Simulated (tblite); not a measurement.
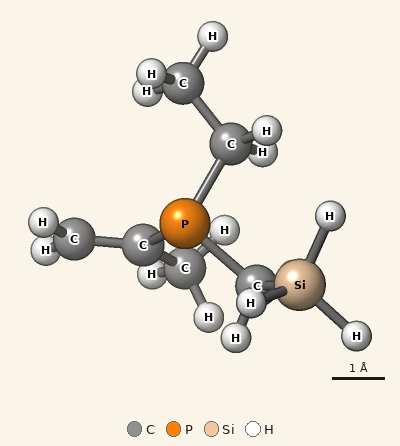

*The structure as given in the input (ball-and-stick view, seen at a tilt).*

## C6H15PSi: geometry relaxation (part 1 of 2)

The run: geometry relaxation of C6H15PSi. Method and program: GFN2-xTB geometry optimisation, gas phase (tblite 0.8.0).

Input
```
{"job": {"kind": "relax", "xc": "GFN2-xTB", "basis": "xTB"}, "charge": 0, "multiplicity": 1}
C     -2.326800    -0.742400     1.306200
C     -1.489200    -0.612700     0.267900
C     -1.919500    -0.747400    -1.145700
P      0.293900    -0.262900     0.698700
C      0.463500     1.465900     0.094200
C     -0.286800     2.467700     0.952100
C      1.182700    -1.189700    -0.628300
Si     3.013500    -1.224700    -0.282200
H     -3.384900    -0.943800     1.146400
H     -2.019200    -0.648000     2.345300
H     -1.661600     0.144100    -1.727700
H     -3.019300    -0.863300    -1.223300
H     -1.479900    -1.618500    -1.612600
H      0.119900     1.546100    -0.950600
H      1.522800     1.746000     0.088800
H     -1.364800     2.292200     0.954800
H     -0.108600     3.488100     0.588900
H      0.055400     2.423200     1.996000
H      0.981800    -0.750100    -1.600900
H      0.819100    -2.222600    -0.640700
H      3.319300    -1.881000     1.013400
H      3.696800    -1.990500    -1.357100
H      3.587000     0.151300    -0.273400
```

The first line tells a small driver script what to run in tblite; the rest is the geometry in Å.

Run as:
```bash
OMP_NUM_THREADS=1 python <driver script> task.json out
```

Output
```
step      E/eV     max force
  0    -672.02910    1.400
  1    -672.09725    0.517
  2    -672.11159    0.458
  3    -672.11740    0.163
  4    -672.12117    0.155
  5    -672.12592    0.140
  6    -672.12937    0.187
  7    -672.13181    0.132
  8    -672.13304    0.067
  9    -672.13400    0.072
 10    -672.13497    0.080
 11    -672.13586    0.073
 12    -672.13658    0.058
 13    -672.13720    0.064
 14    -672.13778    0.064
 15    -672.13828    0.046
 16    -672.13866    0.045
 17    -672.13895    0.041
 18    -672.13922    0.049
 19    -672.13948    0.037
 20    -672.13967    0.031
 21    -672.13981    0.029
 22    -672.13995    0.040
 23    -672.14012    0.039
 24    -672.14031    0.031
 25    -672.14047    0.025
 26    -672.14062    0.025
 27    -672.14076    0.026
 28    -672.14092    0.029
 29    -672.14108    0.031
 30    -672.14120    0.032
 31    -672.14128    0.021
 32    -672.14134    0.018
 33    -672.14140    0.020
 34    -672.14147    0.036
 35    -672.14158    0.044
 36    -672.14171    0.038
 37    -672.14185    0.026
 38    -672.14197    0.023
 39    -672.14208    0.032
 40    -672.14218    0.029
 41    -672.14227    0.023
 42    -672.14237    0.026
 43    -672.14249    0.032
 44    -672.14263    0.040
 45    -672.14277    0.030
 46    -672.14288    0.026
 47    -672.14300    0.023
 48    -672.14313    0.039
 49    -672.14326    0.039
 50    -672.14337    0.024
 51    -672.14345    0.021
 52    -672.14354    0.025
 53    -672.14363    0.030
 54    -672.14370    0.021
 55    -672.14375    0.015
 56    -672.14378    0.017
 57    -672.14381    0.013
 58    -672.14384    0.011
 59    -672.14387    0.011
 60    -672.14391    0.019
 61    -672.14395    0.021
 62    -672.14399    0.016
 63    -672.14401    0.012
 64    -672.14403    0.013
 65    -672.14406    0.017
 66    -672.14410    0.020
 67    -672.14417    0.021
 68    -672.14424    0.026
 69    -672.14434    0.026
 70    -672.14446    0.034
 71    -672.14460    0.036
 72    -672.14474    0.029
 73    -672.14487    0.025
 74    -672.14499    0.032
 75    -672.14511    0.038
 76    -672.14522    0.031
 77    -672.14529    0.017
 78    -672.14534    0.015
 79    -672.14537    0.016
 80    -672.14542    0.018
 81    -672.14546    0.016
 82    -672.14550    0.013
 83    -672.14553    0.012
 84    -672.14556    0.014
 85    -672.14559    0.011
 86    -672.14560    0.007
```

Trajectory as extended XYZ (Å, eV, eV/Å), 10 of the 87 frames kept, from step=0 to step=86
```
23
Properties=species:S:1:pos:R:3:forces:R:3 step=0 energy=-672.02910
C    -2.3268   -0.7424    1.3062    0.1370   0.0440  -0.4740
C    -1.4892   -0.6127    0.2679    0.0150   0.1380   1.0160
C    -1.9195   -0.7474   -1.1457   -0.8750   0.2380  -0.3510
P     0.2939   -0.2629    0.6987   -0.3850  -0.5630   0.7150
C     0.4635    1.4659    0.0942   -0.0080   0.4870  -0.7420
C    -0.2868    2.4677    0.9521   -0.0740   0.3490   0.4490
C     1.1827   -1.1897   -0.6283   -0.5990  -0.0460  -0.2610
Si    3.0135   -1.2247   -0.2822    1.3730   0.0560   0.2690
H    -3.3849   -0.9438    1.1464    0.2510   0.0470   0.0630
H    -2.0192   -0.6480    2.3453    0.0620  -0.0210  -0.4300
H    -1.6616    0.1441   -1.7277    0.1210  -0.1730   0.0770
H    -3.0193   -0.8633   -1.2233    0.4830   0.0450   0.1680
H    -1.4799   -1.6185   -1.6126    0.2230  -0.1220  -0.1130
H     0.1199    1.5461   -0.9506    0.0020  -0.0670   0.1130
H     1.5228    1.7460    0.0888    0.0260  -0.2260   0.0840
H    -1.3648    2.2922    0.9548    0.1330  -0.0870  -0.0760
H    -0.1086    3.4881    0.5889   -0.0570  -0.2410   0.0610
H     0.0554    2.4232    1.9960   -0.0690  -0.0450  -0.3100
H     0.9818   -0.7501   -1.6009   -0.0990   0.0580  -0.2150
H     0.8191   -2.2226   -0.6407   -0.1120   0.1390   0.0770
H     3.3193   -1.8810    1.0134   -0.1690   0.1910  -0.3120
H     3.6968   -1.9905   -1.3571   -0.1890   0.1660   0.1900
H     3.5870    0.1513   -0.2734   -0.1890  -0.3670   0.0000
23
Properties=species:S:1:pos:R:3:forces:R:3 step=10 energy=-672.13497
C    -2.3304   -0.7361    1.2904    0.0380   0.0010  -0.0180
C    -1.4818   -0.6024    0.2783   -0.0110   0.0110  -0.0060
C    -1.9200   -0.7370   -1.1473    0.0420  -0.0050   0.0280
P     0.2790   -0.2740    0.7315   -0.0180  -0.0010   0.0780
C     0.4530    1.4673    0.0785    0.0070  -0.0430   0.0190
C    -0.2887    2.4701    0.9513   -0.0010  -0.0240  -0.0090
C     1.1706   -1.1714   -0.6250    0.0740  -0.0130  -0.0020
Si    3.0469   -1.2183   -0.2828   -0.0230   0.0120  -0.0140
H    -3.3821   -0.9347    1.1440    0.0200   0.0250   0.0110
H    -1.9913   -0.6508    2.3094   -0.0180  -0.0040   0.0280
H    -1.6387    0.1407   -1.7290   -0.0010  -0.0130   0.0040
H    -3.0012   -0.8556   -1.1892    0.0070   0.0130  -0.0520
H    -1.4576   -1.6103   -1.6077   -0.0090   0.0210  -0.0050
H     0.1063    1.5257   -0.9560   -0.0070  -0.0160  -0.0420
H     1.5239    1.6848    0.0926    0.0250   0.0220  -0.0270
H    -1.3583    2.2701    0.9418   -0.0160  -0.0210   0.0050
H    -0.1245    3.4867    0.5972    0.0020  -0.0020  -0.0230
H     0.0603    2.4061    1.9793   -0.0020  -0.0150   0.0240
H     0.9551   -0.7352   -1.6010   -0.0330   0.0400  -0.0050
H     0.7952   -2.1962   -0.6227   -0.0210  -0.0250   0.0080
H     3.2973   -1.8638    1.0058   -0.0270   0.0200  -0.0190
H     3.6925   -1.9819   -1.3589   -0.0330   0.0320   0.0230
H     3.5897    0.1431   -0.2706    0.0050  -0.0140  -0.0060
23
Properties=species:S:1:pos:R:3:forces:R:3 step=19 energy=-672.13948
C    -2.3257   -0.7306    1.2942   -0.0060  -0.0030  -0.0020
C    -1.4759   -0.6008    0.2832   -0.0110   0.0040  -0.0110
C    -1.9079   -0.7312   -1.1456    0.0210   0.0040   0.0040
P     0.2834   -0.2788    0.7463   -0.0280  -0.0040   0.0190
C     0.4565    1.4546    0.0776    0.0060  -0.0240  -0.0010
C    -0.2892    2.4557    0.9468   -0.0050  -0.0020   0.0010
C     1.1653   -1.1689   -0.6179    0.0290  -0.0130  -0.0180
Si    3.0406   -1.2075   -0.2856   -0.0130  -0.0060  -0.0090
H    -3.3787   -0.9170    1.1466   -0.0080   0.0060   0.0020
H    -1.9899   -0.6535    2.3155   -0.0060   0.0070   0.0030
H    -1.6194    0.1440   -1.7273    0.0060   0.0090   0.0190
H    -2.9897   -0.8449   -1.2045    0.0270   0.0140   0.0080
H    -1.4465   -1.6038   -1.6078   -0.0010  -0.0020   0.0150
H     0.1033    1.4995   -0.9564   -0.0090  -0.0010  -0.0120
H     1.5257    1.6819    0.0783    0.0120   0.0040   0.0060
H    -1.3575    2.2483    0.9391   -0.0210  -0.0110  -0.0060
H    -0.1298    3.4711    0.5884   -0.0080   0.0180  -0.0070
H     0.0582    2.3941    1.9757    0.0110   0.0020   0.0150
H     0.9320   -0.7174   -1.5829    0.0080  -0.0020  -0.0210
H     0.7886   -2.1938   -0.6207    0.0110  -0.0130  -0.0020
H     3.2759   -1.8515    1.0055    0.0050   0.0080  -0.0030
H     3.6790   -1.9706   -1.3634   -0.0080   0.0060   0.0050
H     3.5969    0.1480   -0.2749   -0.0130  -0.0020  -0.0030
23
Properties=species:S:1:pos:R:3:forces:R:3 step=29 energy=-672.14108
C    -2.3315   -0.7239    1.2983    0.0000   0.0020   0.0090
C    -1.4749   -0.6007    0.2924   -0.0080   0.0120  -0.0100
C    -1.8946   -0.7223   -1.1396   -0.0020   0.0000  -0.0010
P     0.2869   -0.2878    0.7500   -0.0170  -0.0230  -0.0110
C     0.4559    1.4451    0.0791    0.0080  -0.0140  -0.0080
C    -0.2946    2.4461    0.9439   -0.0070   0.0020   0.0060
C     1.1633   -1.1751   -0.6229    0.0130  -0.0040   0.0000
Si    3.0367   -1.2040   -0.2895    0.0070  -0.0020  -0.0040
H    -3.3858   -0.9022    1.1473    0.0080   0.0090  -0.0110
H    -2.0008   -0.6475    2.3212    0.0010   0.0000   0.0080
H    -1.5913    0.1537   -1.7127    0.0000  -0.0070   0.0060
H    -2.9764   -0.8246   -1.2102    0.0130   0.0060   0.0040
H    -1.4353   -1.5980   -1.5973   -0.0110   0.0000  -0.0050
H     0.1024    1.4856   -0.9550   -0.0020   0.0030  -0.0100
H     1.5243    1.6760    0.0787    0.0120   0.0070   0.0090
H    -1.3613    2.2303    0.9393   -0.0210  -0.0120   0.0030
H    -0.1456    3.4611    0.5796    0.0010   0.0130  -0.0130
H     0.0566    2.3941    1.9721    0.0050   0.0000   0.0170
H     0.9324   -0.7226   -1.5888   -0.0090  -0.0100   0.0130
H     0.7967   -2.2040   -0.6289   -0.0130   0.0160   0.0050
H     3.2756   -1.8400    1.0044    0.0090  -0.0010  -0.0020
H     3.6720   -1.9665   -1.3685    0.0130  -0.0020   0.0010
H     3.5846    0.1543   -0.2827   -0.0010   0.0060  -0.0060
23
Properties=species:S:1:pos:R:3:forces:R:3 step=38 energy=-672.14197
C    -2.3339   -0.7149    1.2996    0.0000   0.0060  -0.0020
C    -1.4734   -0.5994    0.2962    0.0020  -0.0120  -0.0070
C    -1.8893   -0.7159   -1.1371   -0.0090   0.0040   0.0010
P     0.2900   -0.2958    0.7526   -0.0080  -0.0180  -0.0040
C     0.4565    1.4375    0.0834    0.0120   0.0020  -0.0020
C    -0.3026    2.4363    0.9432   -0.0060   0.0110   0.0070
C     1.1646   -1.1831   -0.6227   -0.0090   0.0010   0.0070
Si    3.0407   -1.2032   -0.2969   -0.0100   0.0000  -0.0010
H    -3.3892   -0.8804    1.1408    0.0060   0.0010   0.0040
H    -2.0080   -0.6431    2.3246    0.0000   0.0020  -0.0070
H    -1.5718    0.1583   -1.7049   -0.0010  -0.0170  -0.0160
H    -2.9718   -0.8031   -1.2128   -0.0020   0.0080   0.0070
H    -1.4420   -1.5979   -1.5950   -0.0020   0.0140   0.0010
H     0.1093    1.4800   -0.9530    0.0050  -0.0100  -0.0040
H     1.5233    1.6744    0.0914    0.0200   0.0020   0.0000
H    -1.3671    2.2096    0.9440   -0.0130  -0.0080   0.0010
H    -0.1636    3.4486    0.5680   -0.0080   0.0200  -0.0020
H     0.0530    2.3975    1.9705    0.0000  -0.0020   0.0140
H     0.9263   -0.7323   -1.5876    0.0050  -0.0030   0.0100
H     0.7920   -2.2097   -0.6253    0.0220  -0.0020   0.0060
H     3.2911   -1.8323    0.9985    0.0010   0.0030   0.0000
H     3.6869   -1.9656   -1.3696   -0.0060   0.0020  -0.0050
H     3.5742    0.1614   -0.2977    0.0010  -0.0040  -0.0060
```

Run time: the GFN2-xTB geometry optimisation behind this (23 atoms in its input) needed 0.73 s (wall time) on one thread of Arm Neoverse V2, with a peak memory of 0.18 GiB. The host was shared with other jobs.
